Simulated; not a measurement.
**CH6OSi···H2S: density, localisation and related maps**

```xyz
12

Si   -0.1587   -0.2671   -0.4268
S     0.2005   -3.2942    1.1728
O    -0.3706    1.1471   -1.2456
C     0.1701    2.3616   -0.7876
H     1.2943   -0.5670   -0.3006
H    -0.8612   -1.2953   -1.2242
H     0.6049   -2.7065    2.3090
H    -0.7413   -0.1491    0.9398
H    -1.0773   -3.3280    1.5803
H     1.2639    2.3155   -0.7164
H    -0.0952    3.1474   -1.4972
H    -0.2296    2.6357    0.1966
```

The product side of a reaction path; geometry: PBE0-D4/def2-TZVP.

Computed with RKS PBE0-D4/def2-TZVPP.

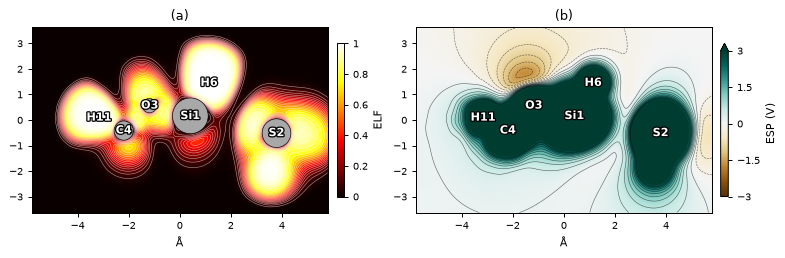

Figure 1. (a) electron localisation function; (b) molecular electrostatic potential on the plane of atoms O3, C4 and H11. Grey discs cover the atomic cores in the ELF map.

> What do the fields say about this system?

- The plane passes through Si, S, O, C and H nuclei.
- Si1···S2 (3.44 Å): the ELF peaks at about 0.95 in the valence shell of S, 0.9 Å from its nucleus, and is about 0.10 at the midpoint.
- C–O (1.41 Å): the ELF peaks at about 0.85 between the atoms, as expected for a shared but strongly polarised pair.
- Si–O (1.65 Å): the ELF peaks at about 0.85 between the atoms; a polar covalent bond.
- C–H (1.09 Å): the ELF climbs to about 1 towards the hydrogen, as it does in any bond to H; an ordinary covalent bond to hydrogen.
- Si–H (1.48 Å): the ELF climbs to about 1 towards the hydrogen.
- The ELF also peaks beside S2 and O3, away from the bonds: lone-pair regions.
- Outside the dense part of the complex the potential is most negative (−1.7 V) near O3.

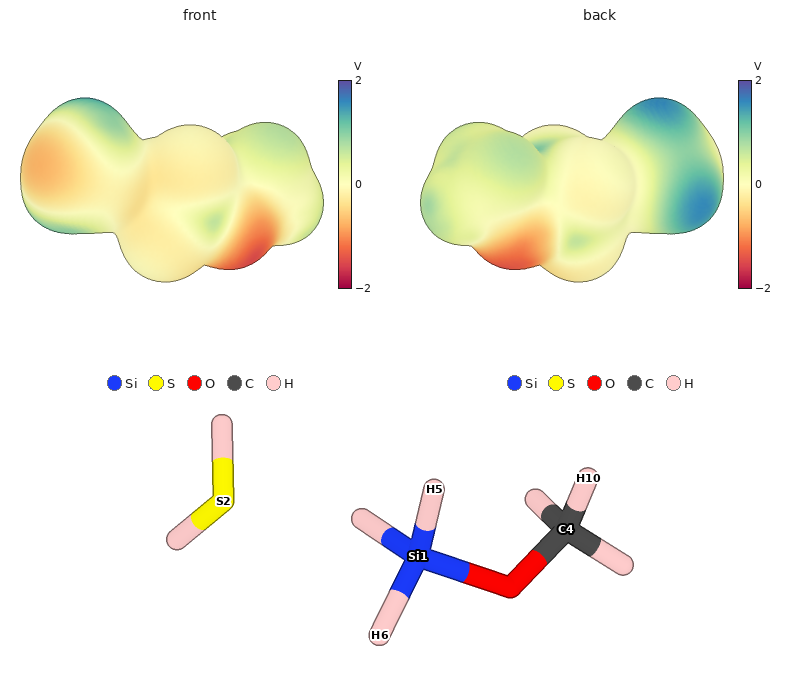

Figure 2. The electrostatic potential painted on the density surface at 0.002 e/bohr³, seen from the front and from behind; the colour scale runs from red (negative) to blue (positive). The bare structure is drawn below in the same view.

> Where is the surface potential most negative and most positive?

The most negative region (about −1.4 V) lies over O3, the most positive (about +1.6 V) over H7 and H9. O3 is a likely acceptor of a hydrogen bond.

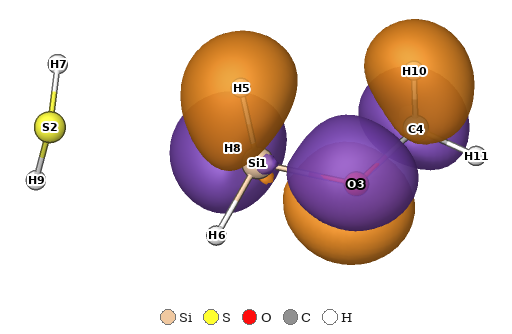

Figure 3. The HOMO−1 at ±0.08 Å⁻³ᐟ² (orange and purple are the two phases), seen at a tilt.

> Where does this orbital lie, and at what energy?

By Hirshfeld shares it lies mainly on O3 (about 50 %), Si1 (about 15 %), C4 (about 10 %), H5 (about 10 %) and H8 (about 10 %). Its energy is −7.96 eV.

A run of the PBE0-D4/def2-TZVPP calculation behind this (12 atoms in its input) needed 3.5 s of wall time on 4 threads of Arm Neoverse V1. Launch command: `dft run in.yaml --threads 4 --pin off --events-out ev --progress --plain --max-ram 9574MiB`. The host was shared, and the program was a development build.
